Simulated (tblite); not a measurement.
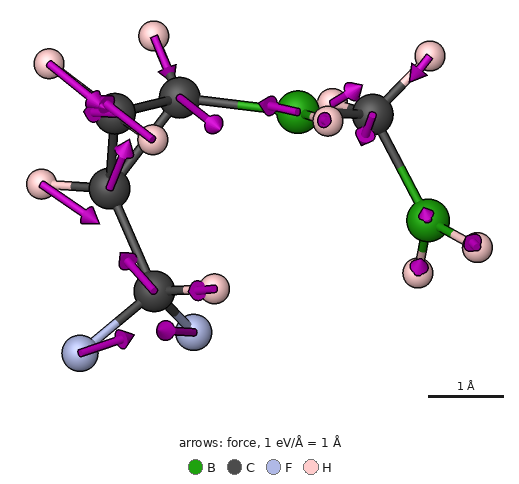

Starting geometry of C5H10B2F2 with the computed forces as purple arrows. A ball-and-stick model, seen at a tilt.

Theory: GFN2-xTB geometry optimisation, gas phase (tblite 0.8.0). 

Q: Is this structure relaxed? If not, where do the atoms go?

A: It isn't relaxed: the largest force vector, on a C atom, is 1.38 eV/Å. The final displacements have little in common with the starting forces (cosine between the two patterns 0.18). An H atom moves most after the best rigid fit: 1.19 Å. By element the largest moves are H 1.19 Å, F 0.84 Å, B 0.63 Å, C 0.44 Å. Some distances before and after: B–C 1.616 → 1.555 Å, C–C 1.520 → 1.487 Å, C–C 1.533 → 1.500 Å, C–F 1.390 → 1.361 Å. Bond angles that change, for instance: B–C–C 114.1° → 122.1°, C–C–H 119.1° → 111.9°, H–C–H 120.9° → 113.8°. Among other motions, torsion angles change about B–C by about 35°, B–C by about 30°, B–C by about 30°. After 105 geometry steps the energy has fallen by 42.8 kJ/mol. The run took 2.2 s on 1 thread of Intel(R) Xeon(R) Processor @ 2.50GHz, on a shared host.
